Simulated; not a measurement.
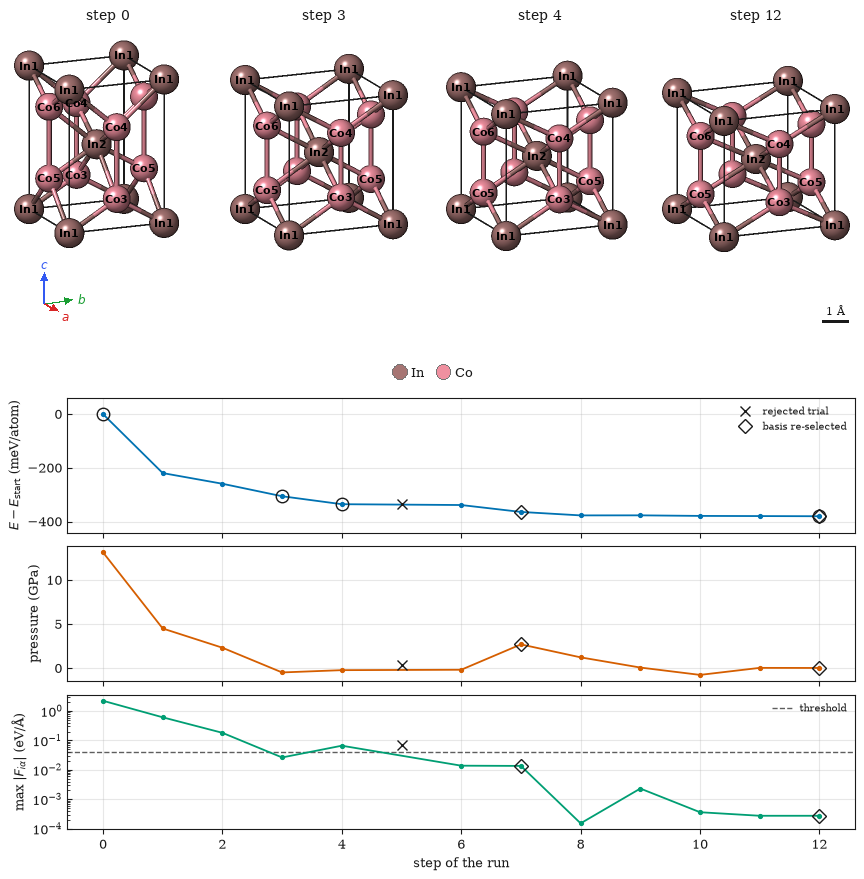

Frames of a relaxation of crystalline InCo2 (built on the tetragonal zirconia_137 type) (coarse preliminary run), marked on the history of the run. Style: ball-and-stick. Shown: the cell of the calculation, slightly off an axis.

Case: tetragonal zirconia type (P4_2/nmc, No. 137).

Level of theory: DFT PBE, scalar-relativistic, plane waves, PAW. (plane-wave cutoff 420 eV; k-point mesh 4 × 4 × 4; occupations gaussian; smearing width 0.1 eV; collinear spin; cell and atoms relaxed; force threshold 0.04 eV/Å; at most 70 steps)

Q: Describe the path.

A: The largest moves relative to the cell, 0.22 Å, are those of Co3, Co4, Co5 and Co6. Co6 goes along −c. In stays in place. Cell: a = b 4.035 → 4.715 Å (+16.8 %), c 5.809 → 4.707 Å (−19.0 %). Volume +10.6 %. Some distances before and after: Co3–Co4 2.905 → 2.354 Å, In1–Co3 2.337 → 2.635 Å, In1–Co4 2.655 → 2.635 Å. Among the angles between lasting bonds that change: In1–Co4–In1 98.9° → 126.9°, In1–Co4–Co3 130.5° → 116.5°, In1–Co4–In2 109.1° → 101.5°. The space group (tolerance 0.01 Å) goes from P4_2/nmc (No. 137) to I4/mmm (No. 139). The energy falls by 380 meV per atom in 9 accepted moves (12 points after the start). Largest force component: 2.2 eV/Å at the start, 0.00028 eV/Å at the end. Pressure: 13.14 GPa at the start and 0.02 GPa at the end. The line search rejected the trial step at point 5 of the run. The SCF was repeated twice at an unchanged geometry on a basis and grid sized afresh for the cell, which shifted the energy by 25.7 meV per atom at most. From step 0 to 3: Co atoms move most (0.25 Å), volume +7.8 %, energy −306 meV per atom. From step 3 to 4: Co atoms move most (0.02 Å), volume −0.9 %, energy −29.6 meV per atom. From step 4 to 12: Co atoms move most (0.02 Å), volume +3.5 %, energy −44.8 meV per atom.

```csv
step,"E − E(0), meV/atom","largest force component, eV/Å","pressure, GPa","volume, Å³/atom",note
0,0.00,2.2407,13.14,15.766,
1,-219.58,0.6135,4.50,16.353,
2,-259.35,0.1821,2.32,16.712,
3,-305.89,0.0264,-0.48,17.003,
4,-335.52,0.0664,-0.22,16.855,
5,-335.00,0.0675,0.39,16.699,rejected
6,-338.57,0.0139,-0.18,16.793,
7,-364.31,0.0136,2.70,16.793,"same geometry, new basis"
8,-377.20,0.0002,1.23,17.179,
9,-377.00,0.0023,0.07,17.491,
10,-379.11,0.0004,-0.76,17.582,
11,-379.70,0.0003,0.03,17.441,
12,-380.33,0.0003,0.02,17.441,"same geometry, new basis"
```

Limits of the set-up: the k-point mesh is coarse for a cell with partly filled bands.

Timing: the PBE cell relaxation behind this (6 atoms in its input) took 4.8 min (wall time) on one thread of Arm Neoverse V1, with a peak memory of 0.5 GiB. Command: `dft run input.yaml --threads 1 --pin off --max-ram 2560MiB --backend cpu --events-out ev --progress --plain --runs-dir out`. The host was shared, so the time is rough. The program was a development build.
